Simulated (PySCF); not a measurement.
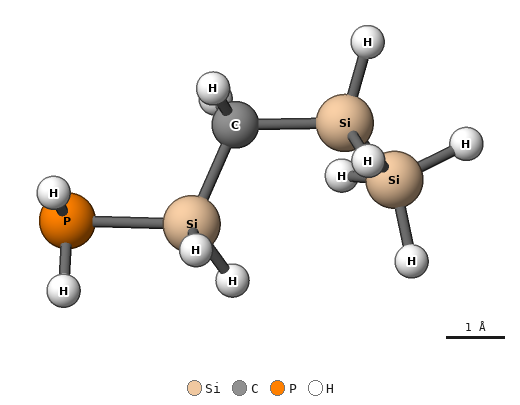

Fig. 1: The structure (ball-and-stick view, seen at a tilt).

## NMR shielding calculation of CH$_{11}$PSi$_{3}$

System: CH$_{11}$PSi$_{3}$, SMILES [SiH3][SiH2]C[SiH2]P.
Method: GIAO PBE0/pcSseg-1 NMR shielding, non-relativistic, gas phase (PySCF 2.14.0).

The geometry comes from this level: GFN2-xTB, coordinate held. Figures and captions count atoms from 1; the log counts them from 0 in places.

Input
```
{"job": {"kind": "nmr", "xc": "PBE0", "basis": "pcSseg-1", "every": 1, "pop": false}, "charge": 0, "multiplicity": 1}
Si    -2.498384     1.030641     0.713362
Si    -1.474762    -1.013945     0.401284
C      0.130049    -0.812838    -0.608781
Si     1.517763     0.114123     0.295652
P      3.061102     0.827528    -1.219013
H     -2.170294     1.992002    -0.344252
H     -3.960207     0.925175     0.737799
H     -2.113276     1.662382     1.978334
H     -2.314970    -1.982720    -0.323580
H     -1.104893    -1.683579     1.657074
H     -0.099515    -0.289882    -1.538650
H      0.495064    -1.796566    -0.905223
H      1.007546     1.298246     1.001712
H      2.140455    -0.769238     1.291915
H      3.533261    -0.473417    -1.117735
H      3.841610     0.996652    -0.085288
```

The first line tells a small driver script what to run in PySCF; the rest is the geometry in Å.

Launched with:
```bash
OMP_NUM_THREADS=1 python <driver script> task.json out
```

Log
```
coarse grid: 14408 points
cycle   1  E = -1253.8818443893  dE = -7.639e-02  |g| = 3.371e-01  |ddm| = 3.466e+00
cycle   2  E = -1253.8689737859  dE =  1.287e-02  |g| = 3.915e-01  |ddm| = 6.513e-01
cycle   3  E = -1253.9102665847  dE = -4.129e-02  |g| = 4.264e-02  |ddm| = 4.040e-01
cycle   4  E = -1253.9107711272  dE = -5.045e-04  |g| = 1.323e-02  |ddm| = 7.041e-02
cycle   5  E = -1253.9108221633  dE = -5.104e-05  |g| = 3.253e-03  |ddm| = 2.469e-02
cycle   6  E = -1253.9108252136  dE = -3.050e-06  |g| = 7.174e-04  |ddm| = 6.470e-03
final grid: 118008 points
cycle   7  E = -1253.9376148739  dE = -1.674e-05  |g| = 4.434e-03  |ddm| = 2.087e-02
cycle   8  E = -1253.9376108448  dE =  4.029e-06  |g| = 5.740e-03  |ddm| = 9.471e-03
cycle   9  E = -1253.9376197589  dE = -8.914e-06  |g| = 3.551e-04  |ddm| = 5.721e-03
cycle  10  E = -1253.9376197870  dE = -2.805e-08  |g| = 7.340e-05  |ddm| = 4.931e-04
cycle  11  E = -1253.9376197884  dE = -1.475e-09  |g| = 1.798e-05  |ddm| = 1.273e-04
cycle  12  E = -1253.9376197885  dE = -9.777e-11  |g| = 3.642e-06  |ddm| = 3.363e-05
```

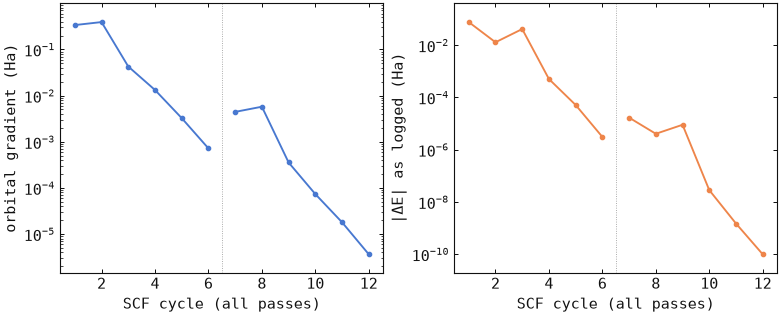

Fig. 2: Convergence of the self-consistent field: orbital gradient and size of the energy change against the SCF cycle. The dotted line marks the change from a coarse to the final integration grid. The first 6 cycles use a coarse grid, the final grid takes over at cycle 7, and the field converges after 12 cycles in all.

```
converged SCF energy = -1253.9376197885

GIAO shielding tensors (ppm)
atom      isotropic    diamagn.    paramagn.     s11        s22        s33       span
  0 Si     466.926     880.234    -413.308    447.757    472.466    480.556     32.799
  1 Si     429.567     880.680    -451.114    401.580    415.305    471.814     70.234
  2 C      194.367     259.245     -64.878    186.303    194.154    202.645     16.342
  3 Si     387.950     881.461    -493.511    344.242    381.996    437.612     93.370
  4 P      676.221     966.434    -290.213    591.483    668.298    768.883    177.400
  5 H       28.391      29.690      -1.299     24.679     27.340     33.153      8.473
  6 H       28.297      28.553      -0.257     24.783     25.494     34.614      9.831
  7 H       28.161      29.233      -1.072     24.732     26.328     33.423      8.690
  8 H       27.476      29.203      -1.727     23.169     25.518     33.742     10.572
  9 H       27.790      29.809      -2.020     24.256     26.257     32.856      8.600
 10 H       31.926      33.862      -1.937     26.511     30.830     38.436     11.925
 11 H       31.448      32.442      -0.994     25.533     29.831     38.980     13.447
 12 H       27.434      31.060      -3.627     22.886     27.842     31.573      8.687
 13 H       27.098      31.037      -3.939     22.767     26.570     31.959      9.192
 14 H       31.206      29.513       1.693     25.572     28.703     39.342     13.769
 15 H       31.242      28.791       2.451     25.295     27.992     40.440     15.146
```

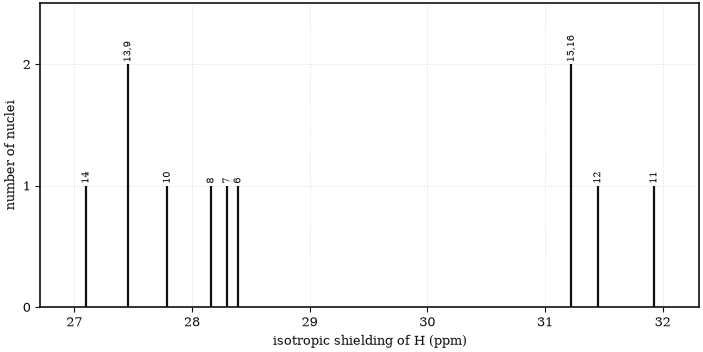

Fig. 3: Isotropic shieldings of the hydrogen nuclei in this fixed geometry, labelled by atom number; shielding grows to the right, so chemical shift grows to the left. The least shielded is H14 (27.1 ppm), the most shielded H11 (31.9 ppm).

Results in brief

```json
{"quantity": "outcome", "value": "converged"}
{"quantity": "total energy", "value": "−1253.937620 hartree"}
{"quantity": "HOMO", "value": "−7.86 eV"}
{"quantity": "LUMO", "value": "−0.28 eV"}
{"quantity": "dipole moment", "value": "0.86 D"}
{"quantity": "isotropic shielding, Si", "value": "388.0 to 466.9 ppm"}
{"quantity": "isotropic shielding, C", "value": "194.4 ppm"}
{"quantity": "isotropic shielding, P", "value": "676.2 ppm"}
{"quantity": "isotropic shielding, H", "value": "27.1 to 31.9 ppm"}
{"quantity": "hardware", "value": "1 CPU thread, shared host"}
{"quantity": "wall time", "value": "28 s"}
{"quantity": "peak memory", "value": "0.72 GiB"}
```

Hardware used: one thread of Intel Xeon Platinum 8375C. The machine was shared with other jobs.
